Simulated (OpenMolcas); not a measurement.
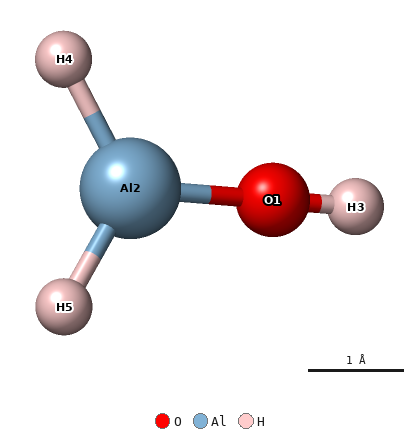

The structure (ball-and-stick view, seen at a tilt; atoms are numbered from 1 in the order of the input). Sticks mark near contacts.

# Run report: AlH₃O (charge +1), single-point calculation

AlH₃O, charge +1, multiplicity 2, computed with CASPT2/STO-3G (OpenMolcas 26.06).

The geometry is that of the parent species in another charge or spin state. The geometry comes from this level: GFN2-xTB.

Input:
```
* AlH3O CASPT2

&GATEWAY
 BasLib=$CurrDir
 Coord=geom.xyz
 Basis=STO-3G
 Group=NoSym

&SEWARD

&RASSCF
 FileOrb=$CurrDir/step2.RasOrb
 Spin=2
 Nactel=3 0 0
 Inactive=10
 Ras2=3
 OrbListing=Nothing
 OrbAppear=Compact

&CASPT2
 Imaginary=0.1
 Frozen=6
```

File geom.xyz:
```
5

O      0.466850    -0.840530     0.530140
Al    -0.229260     0.411010    -0.259630
H      0.871080    -1.565960     0.987920
H     -1.146160     0.148040    -1.457320
H      0.037500     1.847440     0.198890
```

Run on 1 thread of Arm Neoverse V1, 112 GiB of memory available, shared host.

Command:
```bash
export MOLCAS_MEM=1860
pymolcas step3.inp > step3.log
```

The program's output:
```
--- Start Module: gateway ---

                                              &GATEWAY

                       available to each process: 1.9 GB of memory, 1 thread

 Basis Set     1 Label: O.STO-3G
 Basis set is read from library:.
 basistype.tbl is not found

 Basis Set     2 Label: AL.STO-3G
 Basis set is read from library:.
 basistype.tbl is not found

 Basis Set     3 Label: H.STO-3G
 Basis set is read from library:.
 basistype.tbl is not found

++    Symmetry information:
      ---------------------

                    Character Table for C1

                             E
                    a        1  x, y, xy, Rz, z, xz, Ry, yz, Rx, I
--

++    Basis set information:
      ----------------------

      Basis set label: O.STO-3G.........

      Electronic valence basis set:
      ------------------
      Associated Effective Charge   8.000000 au
      Associated Actual Charge      8.000000 au
      Nuclear Model: Point charge

      Shell  nPrim  nBasis  Cartesian Spherical Contaminant
         s       6       2        X
         p       3       1        X

      Basis set label: AL.STO-3G.........

      Electronic valence basis set:
      ------------------
      Associated Effective Charge  13.000000 au
      Associated Actual Charge     13.000000 au
      Nuclear Model: Point charge

      Shell  nPrim  nBasis  Cartesian Spherical Contaminant
         s       9       3        X
         p       6       2        X

      Basis set label: H.STO-3G.........

      Electronic valence basis set:
      ------------------
      Associated Effective Charge   1.000000 au
      Associated Actual Charge      1.000000 au
      Nuclear Model: Point charge

      Shell  nPrim  nBasis  Cartesian Spherical Contaminant
         s       3       1        X
--

++    Molecular structure info:
      -------------------------

                    ************************************************
                    **** Cartesian Coordinates / bohr, angstrom ****
                    ************************************************

     Center  Label                x              y              z                     x              y              z
        1      O1               0.882219      -1.588372       1.001819              0.466850      -0.840530       0.530140
        2      AL2             -0.433239       0.776696      -0.490630             -0.229260       0.411010      -0.259630
        3      H3               1.646103      -2.959236       1.866898              0.871080      -1.565960       0.987920
        4      H4              -2.165928       0.279755      -2.753936             -1.146160       0.148040      -1.457320
        5      H5               0.070865       3.491156       0.375848              0.037500       1.847440       0.198890

                    ***************************************
                    *    InterNuclear Distances / bohr    *
                    ***************************************

               1 O1            2 AL2           3 H3            4 H4            5 H5
    1 O1       0.000000
    2 AL2      3.090530        0.000000
    3 H3       1.791968        4.882498        0.000000
    4 H4       5.185248        2.893392        6.809901        0.000000
    5 H5       5.181866        2.893647        6.805303        5.011176        0.000000

                    *******************************************
                    *    InterNuclear Distances / angstrom    *
                    *******************************************

               1 O1            2 AL2           3 H3            4 H4            5 H5
    1 O1       0.000000
    2 AL2      1.635438        0.000000
    3 H3       0.948268        2.583707        0.000000
    4 H4       2.743915        1.531117        3.603644        0.000000
    5 H5       2.742125        1.531252        3.601211        2.651800        0.000000

                    **************************************
                    *    Valence Bond Angles / degree    *
                    **************************************
                          Atom centers                 Phi
                      4 H4       2 AL2      5 H5       119.98
--

            Nuclear Potential Energy             53.34374416 au

--- Stop Module: gateway /rc=_RC_ALL_IS_WELL_ ---

--- Start Module: seward ---

                                              &SEWARD

                       available to each process: 1.9 GB of memory, 1 thread

               SEWARD will generate:
                  Multipole Moment integrals up to order  2
                  Kinetic Energy integrals
                  Nuclear Attraction integrals (point charge)
                  One-Electron Hamiltonian integrals
                  Velocity integrals
                  Orbital angular momentum around (  0.0428  -0.0789   0.0494 )
                  Velocity quadrupole around (  0.0428  -0.0789   0.0494 )
                  Two-Electron Repulsion integrals

                   Integrals are discarded if absolute value <: 1.00E-14
                   Integral cutoff threshold is set to       <: 1.00E-16

            Nuclear Potential Energy             53.34374416 au

      Basis set specifications :
      Symmetry species         a
      Basis functions           17

--- Stop Module: seward /rc=_RC_ALL_IS_WELL_ ---

--- Start Module: rasscf ---

                                              &RASSCF

                       available to each process: 1.9 GB of memory, 1 thread

      Header of the ONEINT file:
      --------------------------

      OrdInt status: non-squared

      Cartesian coordinates in angstrom:
      -----------------------------------------------------
      No.  Label        X            Y            Z
      -----------------------------------------------------
       1   O1         0.46685000  -0.84053000   0.53014000
       2   AL2       -0.22926000   0.41101000  -0.25963000
       3   H3         0.87108000  -1.56596000   0.98792000
       4   H4        -1.14616000   0.14804000  -1.45732000
       5   H5         0.03750000   1.84744000   0.19889000
      -----------------------------------------------------
      Nuclear repulsion energy =   53.34374416

++    Wave function specifications:
      -----------------------------

      Number of closed shell electrons          20
      Number of electrons in active shells       3
      Max number of holes in RAS1 space          0
      Max nr of electrons in RAS3 space          0
      Number of inactive orbitals               10
      Number of active orbitals                  3
      Number of secondary orbitals               4
      Spin quantum number                      0.5
      State symmetry                             1
--

++    Orbital specifications:
      -----------------------

      Symmetry species                           1
                                                 a
      Frozen orbitals                            0
      Inactive orbitals                         10
      Active orbitals                            3
      RAS1 orbitals                              0
      RAS2 orbitals                              3
      RAS3 orbitals                              0
      Secondary orbitals                         4
      Deleted orbitals                           0
      Number of basis functions                 17
--

++    CI expansion specifications:
      ----------------------------

      Number of CSFs                             8
      Number of determinants                     9
      Number of root(s) required                 1
      Root chosen for geometry opt.              1
      CI root used                               1

      highest root included in the CI            1
      max. size of the explicit Hamiltonian      8
--

++    Optimization specifications:
      ----------------------------

      RASSCF algorithm: Conventional
      Maximum number of macro iterations       200
      Maximum number of SX iterations          100
      Threshold for RASSCF energy            1.000E-08
      Threshold for max MO rotation          1.000E-01
      Threshold for max BLB element          1.000E-04
      Level shift parameter                  5.000E-01
      Make Quasi-Newton update
--

      The MO-coefficients are taken from the file:
      step2.RasOrb
      Title: RASSCF average (pseudo-natural) orbitals

      Total molecular charge    1.00

      ************************************************************************************************************************
      *                                            Wave function control section                                             *
      ************************************************************************************************************************

                                         RASSCF iterations: Energy and convergence statistics
                                         ----------------------------------------------------

          iter iter root      energy       change     param      element    value   shift minimum  type update hh:mm:ss
 Nr of preliminary CI iterations:   1
        1   1    3    1  -314.39936810    0.00E+00  -5.44E-06   11  15 1 -3.95E-06   0.37   0.00    SX    NO    0:00:00
        2   1    3    1  -314.39936810   -8.00E-11  -2.31E-06   10  14 1 -2.41E-06   0.37   0.00    SX    NO    0:00:00
        3   1    3    1  -314.39936810   -2.69E-11  -1.65E-06   10  14 1 -1.52E-06   0.37   0.00    SX    NO    0:00:00
        4   1    2    1  -314.39936810   -1.17E-11  -1.27E-06    8  12 1 -1.05E-06   0.37   0.00    SX    NO    0:00:00
      Convergence after  4 iterations
        5   1    2    1  -314.39936810   -4.21E-12  -1.27E-06    8  12 1 -7.33E-07   0.37   0.00    SX    NO    0:00:00

      ************************************************************************************************************************
                                                      Wave function printout:
                       occupation of active orbitals, and spin coupling of open shells (u,d: Spin up or down)
      ************************************************************************************************************************

      Note: transformation to natural orbitals
      has been made, which may change the order of the CSFs.

      printout of CI-coefficients larger than  0.05 for root  1
      energy=    -314.399368
      conf/sym  111     Coeff  Weight
             1  2u0   0.99189 0.98384
             8  0u2   0.11696 0.01368

      Natural orbitals and occupation numbers for root  1
      sym 1:   1.969049   1.000633   0.030319

      ************************************************************************************************************************
      *                                                    Final results                                                     *
      ************************************************************************************************************************

++    Final optimization conditions:
      ------------------------------

      Average CI energy                            -314.39936810
      RASSCF energy for state  1                   -314.39936810
      Super-CI energy                                -0.00000000
      RASSCF energy change                           -0.00000000
      Max change in MO coefficients               1.312E-06
      Max non-diagonal density matrix element    -1.274E-06
      Maximum BLB matrix element                 -7.325E-07
      (orbital pair   8,  12 in symmetry   1)
      Norm of electronic gradient            1.355E-06
--

      Final state energy(ies):
      ------------------------

::    RASSCF root number  1 Total energy:   -314.39936810
      Von Neumann Entropy (Root   1) =  0.61363

      Mulliken population analysis for root number:  1
      -----------------------------------------------

++    Molecular charges:
      ------------------

      Mulliken charges per centre
      ---------------------------

                O1      AL2     H3      H4      H5
      Total    8.1802 11.9164  0.5995  1.1610  1.1429

      N-E     -0.1802  1.0836  0.4005 -0.1610 -0.1429

      Total electronic charge=   23.000000

      Total            charge=    1.000000
--

      Expectation values of various properties for root number:  1
      -----------------------------------------------------------

++    Molecular properties:
      ---------------------

      Charge (e):
                      =    1.0000
      Dipole Moment (debye):
      Origin of the operator (angstrom)=    0.0227   -0.0418    0.0261
                   X=  1.5375E+00               Y= -2.6575E+00               Z=  1.7540E+00           Total=  3.5359E+00
      Center of Charge (angstrom)
                     X=    0.34274242               Y=   -0.59504152               Z=    0.39129392
      Quadrupole Moment (debye*angstrom):
      Origin of the operator (angstrom)=    0.0227   -0.0418    0.0261
                  XX= -1.2282E+01              XY= -2.6884E+00              XZ=  1.9638E-02              YY= -1.0765E+01
                  YZ= -3.3004E+00              ZZ= -1.2721E+01
      In traceless form (debye*angstrom)
                  XX= -5.3981E-01              XY= -4.0326E+00              XZ=  2.9457E-02              YY=  1.7370E+00
                  YZ= -4.9506E+00              ZZ= -1.1972E+00
--

      Mulliken spin population analysis for root number:  1
      ---------------------------------------------------

++    Molecular charges:
      ------------------

      Mulliken spin population per centre
      ---------------------------

                O1      AL2     H3      H4      H5
      Total    0.9599 -0.0280 -0.0001  0.0173  0.0508

      Total electronic spin=    1.000000
--

      Average orbitals are written to the RASORB file
      Natural orbitals for root   1 are written to the RASORB.1 file
      Spin density orbitals for root   1 are written to the SPDORB.1 file

--- Stop Module: rasscf /rc=_RC_ALL_IS_WELL_ ---

--- Start Module: caspt2 ---

                                              &CASPT2

                       available to each process: 1.9 GB of memory, 1 thread

 ###############################################################################
 ###    WARNING: User changed nr of frozen orbitals.                         ###
 ###############################################################################

++    Wave function specifications:
      -----------------------------

      Number of closed shell electrons           8
      Number of electrons in active shells       3
      Max number of holes in RAS1 space          0
      Max number of electrons in RAS3 space      0
      Number of inactive orbitals                4
      Number of active orbitals                  3
      Number of secondary orbitals               4
      Spin quantum number                      0.5
      State symmetry                             1
      Number of CSFs                             8
      Number of CASSCF root(s) available         1
      CASPT2 state passed to geometry opt.       1
      A file JOBMIX will be created
      This is a CASSCF or RASSCF reference function
--

++    Orbital specifications:
      -----------------------

      Symmetry species                           1
                                                 a
      Frozen orbitals                            6
      Inactive orbitals                          4
      Active orbitals                            3
      Secondary orbitals                         4
      Deleted orbitals                           0
      Number of basis functions                 17
--

++    CASPT2 specifications:
      ----------------------

      Type of calculation                        SS-CASPT2
      Fock operator                              state-specific
      IPEA shift                                 0.25
      Real shift                                 0.00
      Imaginary shift                            0.10
      The input orbitals will be transformed to quasi-canonical
--

--------------------------------------------------------------------------------
 Estimated memory requirements:
  POLY3 :                   250248
  RHS:                      250989
  SIGMA :                   251152
  PRPCTL:                        0
 Available workspace:    232490996

++ CASPT2 computation for group   1

********************************************************************************
 Multi-State initialization phase begins for group   1
--------------------------------------------------------------------------------
********************************************************************************
 Compute H0 matrices for state    1
--------------------------------------------------------------------------------
--------------------------------------------------------------------------------
 H0 matrices have been computed.

********************************************************************************
  CASPT2 EQUATION SOLUTION
--------------------------------------------------------------------------------

  Total nr of CASPT2 parameters:
   Before reduction:        1180
   After  reduction:         944

 Variance of |WF0>:       0.0939581529

 The contributions to the second order correlation energy in atomic units.
-----------------------------------------------------------------------------------------------------------------------------
  IT.      VJTU        VJTI        ATVX        AIVX        VJAI        BVAT        BJAT        BJAI        TOTAL       RNORM
-----------------------------------------------------------------------------------------------------------------------------
   1    -0.000271   -0.000317   -0.000127   -0.005229   -0.003422   -0.000560   -0.002109   -0.027154   -0.039188    0.002273
   2    -0.000269   -0.000328   -0.000127   -0.005246   -0.003421   -0.000565   -0.002125   -0.027222   -0.039303    0.000276
   3    -0.000268   -0.000328   -0.000127   -0.005244   -0.003419   -0.000565   -0.002126   -0.027216   -0.039294    0.000033
   4    -0.000268   -0.000328   -0.000127   -0.005244   -0.003419   -0.000565   -0.002126   -0.027215   -0.039293    0.000003
-----------------------------------------------------------------------------------------------------------------------------

  FINAL CASPT2 RESULT:

      Reference energy:        -314.3993681006
      E2 (Non-variational):      -0.0392928820
      Shift correction:          -0.0000863967
      E2 (Variational):          -0.0393792787
      Total energy:            -314.4387473793
      Residual norm:              0.0000002691
      Reference weight:           0.98239

      Contributions to the CASPT2 correlation energy
      Active & Virtual Only:         -0.0006923619
      One Inactive Excited:          -0.0076381829
      Two Inactive Excited:          -0.0309623372

++ Denominators, etc.
--------------------------------------------------------------------------------------------------------------
 Report on small energy denominators, large coefficients, and large energy contributions.
CASE  SYMM ACTIVE-MIX  NON-ACTIVE INDICES          DENOMINATOR     RHS VALUE       COEFFICIENT     CONTRIBUTION
VJTU     1  Mu1.0001  In1.010                       0.17850746     -0.00013209      0.00238885     -0.00000032
BJAIP    1  Se1.015 In1.008 Se1.015 In1.008         2.50185646      0.06897286     -0.02785218     -0.00192104
BJAIP    1  Se1.016 In1.008 Se1.017 In1.008         2.98018597     -0.07565103      0.02563704     -0.00193947
BJAIP    1  Se1.016 In1.010 Se1.016 In1.010         2.08405540      0.09720997     -0.04860556     -0.00472494
BJAIP    1  Se1.016 In1.010 Se1.017 In1.010         2.17714777      0.06328696     -0.03007777     -0.00190353
--

   (Skipping property calculation,
    use PROP keyword to activate)
--

  Total CASPT2 energies:
::    CASPT2 Root  1     Total energy:   -314.43874738

  A NEW JOBIPH FILE NAMED 'JOBMIX' IS PREPARED.
********************************************************************************
--- Stop Module: caspt2 /rc=_RC_ALL_IS_WELL_ ---

.##################.
.# Happy landing! #.
.##################.

    Timing: Wall=1.48 User=1.12 System=0.34
```

Key numbers:

```json
{"quantity": "outcome", "value": "converged"}
{"quantity": "total energy", "value": "−314.438747 hartree"}
{"quantity": "CASSCF energy", "value": "−314.399368 hartree"}
{"quantity": "basis functions", "value": "17"}
{"quantity": "wall time", "value": "1.7 s"}
{"quantity": "peak memory", "value": "0.37 GiB"}
```
